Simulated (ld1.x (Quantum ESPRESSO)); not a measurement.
## Run report: Sn, pseudopotential generation

Tin (Sn, Z = 50), core [Kr], reference valence 4d10 5s2 5p2, valence charge 14. Level asked for: PAW potential, PBE, fully relativistic, made with ld1.x (Quantum ESPRESSO) 7.5.

## The input
```
 &input
   title='Sn', zed=50., rel=2, dft='PBE', iswitch=3,
   config='[Kr] 4d10 4f-2 5s2 5p2', rel_dist='average',
   nld=7, rlderiv=2.25, eminld=-4.0, emaxld=5.0, deld=0.02
 /
 &inputp
   pseudotype=3, lpaw=.true., tm=.true., lloc=-1, rcloc=1.70,
   nlcc=.true., new_core_ps=.true., rcore=1.60,
   which_augfun='BESSEL', rmatch_augfun=1.15,
   file_pseudopw='Sn.UPF', file_wfcaegen='ae.wfc', file_wfcncgen='nc.wfc', file_beta='beta', file_chi='chi', file_wfcusgen='us.wfc'
 /
8
5S  1  0   2.00   0.00  1.50  2.00  0.0
5S  1  0   0.00   4.30  1.50  2.00  0.0
5P  2  1   2.00   0.00  1.55  2.05  0.0
5P  2  1   0.00   0.10  1.55  2.05  0.0
4D  3  2  10.00   0.00  1.35  1.75  0.0
4D  3  2   0.00   1.90  1.35  1.75  0.0
4F  4  3  -2.00  -0.10  1.35  1.75  0.0
4F  4  3  -2.00   1.50  1.35  1.75  0.0
 &test
   configts(1)='4d10 5s2 5p2'
 /
```

Launched with:
```bash
ld1.x < Sn.in > Sn.out
```

## Log
```
     Program LD1 v.7.5
     --------------------------- All-electron run ----------------------------

     Sn
     dirac relativistic calculation

     atomic number is 50.00
     dft =PBE   lsd =0 sic =0 latt =0  beta=0.20 tr2=1.0E-14
     Exchange-correlation= PBE
                           (   1   4   3   4   0   0   0)
     mesh =1243 r(mesh) = 100.78374 a.u. xmin = -7.00 dx = 0.01250
     1 Ry =  13.60569312 eV, c = 137.03599908

     n l j   nl                  e(Ry)          e(Ha)          e(eV)
     Spin orbit split results
     1 0 0.5 1S 1( 2.00)     -2131.1047     -1065.5524    -28995.1568
     2 0 0.5 2S 1( 2.00)      -321.6231      -160.8115     -4375.9048
     2 1 0.5 2P 1( 2.00)      -300.4125      -150.2062     -4087.3197
     2 1 1.5 2P 1( 4.00)      -283.4609      -141.7305     -3856.6822
     3 0 0.5 3S 1( 2.00)       -62.0679       -31.0340      -844.4773
     3 1 0.5 3P 1( 2.00)       -53.4543       -26.7272      -727.2829
     3 1 1.5 3P 1( 4.00)       -50.3589       -25.1794      -685.1674
     4 0 0.5 4S 1( 2.00)        -9.8359        -4.9179      -133.8238
     4 1 0.5 4P 1( 2.00)        -6.9731        -3.4865       -94.8738
     4 1 1.5 4P 1( 4.00)        -6.4169        -3.2084       -87.3060
     3 2 1.5 3D 1( 4.00)       -35.1414       -17.5707      -478.1237
     3 2 2.5 3D 1( 6.00)       -34.5025       -17.2513      -469.4309
     4 2 1.5 4D 1( 4.00)        -1.9436        -0.9718       -26.4439
     4 2 2.5 4D 1( 6.00)        -1.8671        -0.9335       -25.4028
     5 0 0.5 5S 1( 2.00)        -0.7747        -0.3874       -10.5408
     5 1 0.5 5P 1( 0.67)        -0.2940        -0.1470        -4.0006
     5 1 1.5 5P 1( 1.33)        -0.2614        -0.1307        -3.5565
     Averaged results
     1 0     1S 1( 2.00)     -2131.1047     -1065.5524    -28995.1568
     2 0     2S 1( 2.00)      -321.6231      -160.8115     -4375.9048
     2 1     2P 1( 6.00)      -289.1114      -144.5557     -3933.5613
     3 0     3S 1( 2.00)       -62.0679       -31.0340      -844.4773
     3 1     3P 1( 6.00)       -51.3907       -25.6953      -699.2059
     4 0     4S 1( 2.00)        -9.8359        -4.9179      -133.8238
     4 1     4P 1( 6.00)        -6.6023        -3.3011       -89.8286
     3 2     3D 1(10.00)       -34.7581       -17.3790      -472.9080
     4 2     4D 1(10.00)        -1.8977        -0.9488       -25.8193
     4 3     4F 1( 0.00)        -0.4427        -0.2214        -6.0233
     5 0     5S 1( 2.00)        -0.7747        -0.3874       -10.5408
     5 1     5P 1( 2.00)        -0.2723        -0.1361        -3.7045

     final scf error:  9.1E-15 reached in  32 iterations

     Etot =  -12358.010264 Ry,   -6179.005132 Ha, -168139.295262 eV

     Ekin =   13013.030305 Ry,    6506.515153 Ha,  177051.296930 eV
     Encl =  -29998.812448 Ry,  -14999.406224 Ha, -408154.636217 eV
     Eh   =    4958.224529 Ry,    2479.112264 Ha,   67460.081370 eV
     Exc  =    -330.452650 Ry,    -165.226325 Ha,   -4496.037344 eV

     normalization and overlap integrals

     s(1S/1S) =  1.000000  <r> =   0.0291  <r2> =    0.0011  r(max) =   0.0188
     s(2S/2S) =  1.000000  <r> =   0.1251  <r2> =    0.0185  r(max) =   0.1068
     s(2P/2P) =  1.000000  <r> =   0.1058  <r2> =    0.0138  r(max) =   0.0821
     s(2P/2P) =  1.000000  <r> =   0.1112  <r2> =    0.0151  r(max) =   0.0863
     s(3S/3S) =  1.000000  <r> =   0.3391  <r2> =    0.1316  r(max) =   0.3090
     s(3P/3P) =  1.000000  <r> =   0.3299  <r2> =    0.1265  r(max) =   0.2939
     s(3P/3P) =  1.000000  <r> =   0.3411  <r2> =    0.1350  r(max) =   0.3051
     s(4S/4S) =  1.000000  <r> =   0.8186  <r2> =    0.7586  r(max) =   0.7505
     s(4P/4P) =  1.000000  <r> =   0.8657  <r2> =    0.8567  r(max) =   0.7695
     s(4P/4P) =  1.000000  <r> =   0.8955  <r2> =    0.9167  r(max) =   0.7989
     s(3D/3D) =  1.000000  <r> =   0.3125  <r2> =    0.1160  r(max) =   0.2498
     s(3D/3D) =  1.000000  <r> =   0.3161  <r2> =    0.1186  r(max) =   0.2530
     s(4D/4D) =  1.000000  <r> =   1.0907  <r2> =    1.4159  r(max) =   0.8829
     s(4D/4D) =  1.000000  <r> =   1.1054  <r2> =    1.4555  r(max) =   0.8940
     s(5S/5S) =  1.000000  <r> =   2.3973  <r2> =    6.5725  r(max) =   2.0147
     s(5P/5P) =  1.000000  <r> =   3.1444  <r2> =   11.6023  r(max) =   2.4917
     s(5P/5P) =  1.000000  <r> =   3.3029  <r2> =   12.8178  r(max) =   2.5869

     ------------------------ End of All-electron run ------------------------

     --------------------- Generating PAW atomic setup --------------------

      Generating local potential from pseudized AE potential:
      Matching radius rcloc =   1.7000

      Local pseudo, rcloc= 1.713 Estimated cut-off energy=     8.53 Ry

      Computing core charge for nlcc:

       r > 1.61 : true rho core
      Core charge pseudized with two Bessel functions
      Integrated core pseudo-charge :   5.84

     Fully relativistic calculation: |psi|^2

     Wfc 5S LC norm =  0.99992876 SC norm =  0.00006737 missing  0.00000387
     Speed at rcutus      0.785 a.u.,  v/c =  0.005726,  (v/c)^2 =  0.00003278

     Wfc 5P LC norm =  0.99995982 SC norm =  0.00003987 missing  0.00000031
     Speed at rcutus      0.707 a.u.,  v/c =  0.005159,  (v/c)^2 =  0.00002661

     Wfc 5P LC norm =  0.99996376 SC norm =  0.00003031 missing  0.00000594
     Speed at rcutus      0.672 a.u.,  v/c =  0.004902,  (v/c)^2 =  0.00002403

     Wfc 4D LC norm =  0.99967820 SC norm =  0.00032173 missing  0.00000006
     Speed at rcutus      0.385 a.u.,  v/c =  0.002810,  (v/c)^2 =  0.00000789

     Wfc 4D LC norm =  0.99968552 SC norm =  0.00031363 missing  0.00000085
     Speed at rcutus      0.416 a.u.,  v/c =  0.003035,  (v/c)^2 =  0.00000921
      Wfc-us  5S rcutus= 1.990  Estimated cut-off energy=    11.16 Ry
      Wfc-us  5S rcutus= 1.990  Estimated cut-off energy=    21.00 Ry
      Wfc-us  5P rcutus= 2.040  Estimated cut-off energy=    17.25 Ry
      Wfc-us  5P rcutus= 2.040  Estimated cut-off energy=    17.07 Ry
      Wfc-us  5P rcutus= 2.040  Estimated cut-off energy=    17.72 Ry
      Wfc-us  5P rcutus= 2.040  Estimated cut-off energy=    17.47 Ry
      Wfc-us  4D rcutus= 1.756  Estimated cut-off energy=    38.97 Ry
      Wfc-us  4D rcutus= 1.756  Estimated cut-off energy=    38.90 Ry
      Wfc-us  4D rcutus= 1.756  Estimated cut-off energy=    70.54 Ry
      Wfc-us  4D rcutus= 1.756  Estimated cut-off energy=    70.36 Ry
      Wfc-us  4F rcutus= 1.756  Estimated cut-off energy=    45.95 Ry
           3        1244        1243   100.78373611682032

 %%%%%%%%%%%%%%%%%%%%%%%%%%%%%%%%%%%%%%%%%%%%%%%%%%%%%%%%%%%%%%%%%%%%%%%%%%%%%%
     Error in routine compute_chi (1):
     n is too large
 %%%%%%%%%%%%%%%%%%%%%%%%%%%%%%%%%%%%%%%%%%%%%%%%%%%%%%%%%%%%%%%%%%%%%%%%%%%%%%

     stopping ...
```

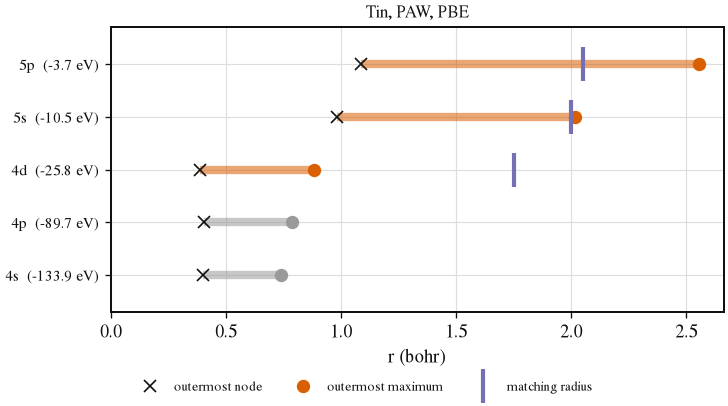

Fig. 1: Outer shells of the all-electron reference atom: each bar runs from the outermost node (or the nucleus) to the outermost maximum of u(r); the tick is the radius chosen for the pseudo-wave. Shells without a tick have no pseudo-wave of their own. Levels, nodes and maxima are from ld1.x, scalar-relativistic.

- Radii against the shells: 4d: 1.75 bohr, outside the maximum; 5s: 2.00 bohr, between node and maximum; 5p: 2.05 bohr, between node and maximum.

## Outcome

```
 quantity                      value
  outcome        ended with an error
 hardware  1 CPU thread, shared host
wall time                     0.62 s
```

## What went wrong

The generator stopped with the message “compute_chi: n is too large”. In words: the routine that builds χ = (ε − T − V_loc)φ ran off the radial mesh.
